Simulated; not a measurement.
# C4Si (triplet): what the fields show

The calculation's input:

```
crystal:
  periodic: [false, false, false]
  atoms:
    - {symbol: Si, position_ang: [-0.078409, -1.564705, 2.501063]}
    - {symbol: C, position_ang: [-0.031928, -0.630361, 1.010033]}
    - {symbol: C, position_ang: [0.001735, 0.040911, -0.064044]}
    - {symbol: C, position_ang: [0.037221, 0.748176, -1.195513]}
    - {symbol: C, position_ang: [0.071371, 1.405979, -2.251529]}
basis:
  gaussian: {orbitals: def2-TZVP, initial_orbitals: start.molden}
magnetization: {spin_polarized: true, initial_magnetization: 2}
hamiltonian: {xc: pbe0, dispersion: d4}
scf: {omitted_lower_state_checks: [starts]}
output: {orbitals: {seedname: orbitals}}
```

Launched as:

```sh
dft run in.yaml --threads 4 --pin off --events-out ev --progress --plain --max-ram 4787MiB
```

Geometry: r2SCAN-D4/def2-SVP; ⟨S²⟩ = 2.16, above the pure value of 2.00.

Level of theory: UKS PBE0-D4/def2-TZVP.

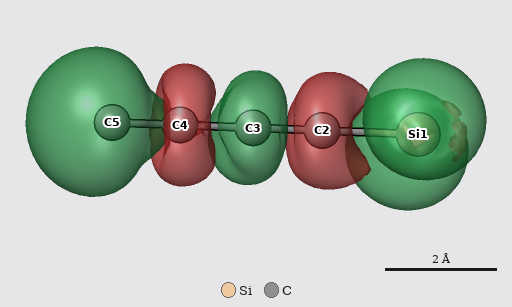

Figure 1. Isosurfaces of the spin density at +0.02 (green) and −0.02 e/Å³ (red), seen from one side.

Describe the spin distribution.

The unpaired spin (2 electrons) lies mostly on C5 (about 1.4), Si1 (about 0.6) and C3 (about 0.2), in electrons by Hirshfeld's partition, with opposite, polarisation-induced spin on C2 and C4.

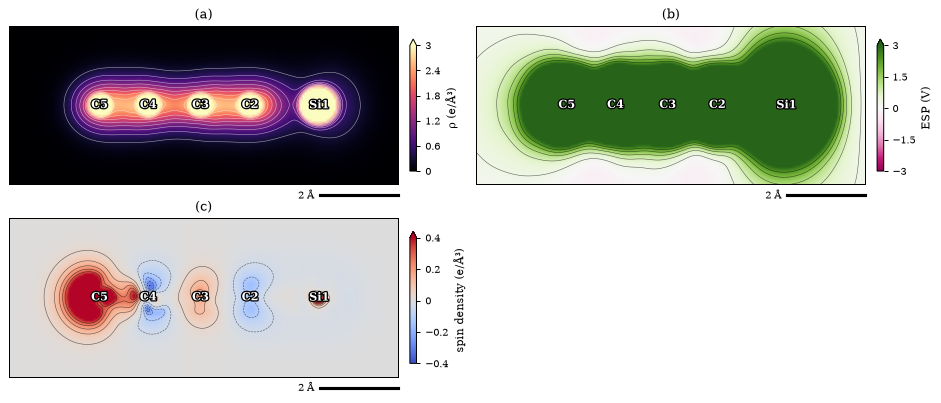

Figure 2. (a) total electron density; (b) molecular electrostatic potential; (c) spin density (α minus β) on a plane that holds the molecular axis.

Describe what can be read from this map.

Atoms in the plane: Si and C. C–C (1.24 Å): ρ is about 2.5 e/Å³ halfway. C–Si (1.76 Å): the density is about 1.1 e/Å³ at the midpoint. C–C (1.33 Å): ρ at the midpoint is about 2.3 e/Å³.

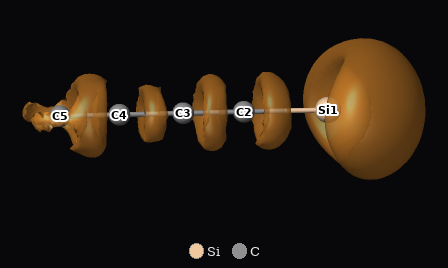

Figure 3. Isosurface of the ELF at 0.8 (orange), seen from one side. Only the valence region is drawn (cores and ρ < 0.01 e/Å³ removed).

What do the ELF domains correspond to?

The ELF exceeds this value in three regions between bonded C–C atoms (shared pairs), one region between bonded C–Si atoms (shared pairs) and one lobe on Si, pointing away from the bonds (non-bonding electrons). Along the contacts the grid gives the following. C–C (1.24 Å): the ELF peaks at about 0.85 between the atoms: a multiple bond. C–Si (1.76 Å): the ELF peaks at about 0.95 between the atoms, as expected for localised, covalent bonding.

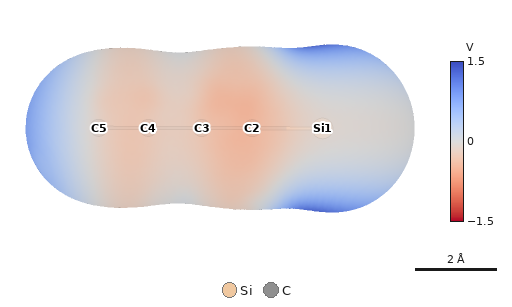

Figure 4. The molecular electrostatic potential painted on the density surface at 0.001 e/bohr³, seen across its widest extent; red is negative and blue positive.

Where is the surface potential most negative and most positive?

The most negative region (about −0.5 V) lies over C2 and C3, the most positive (about +1.2 V) over Si1.

Timing: the PBE0-D4/def2-TZVP single point behind this (5 atoms in its input) took 5.5 s of wall time on 4 threads of Intel Xeon 6975P-C. The host was shared, so the time is rough. The program was a development build.
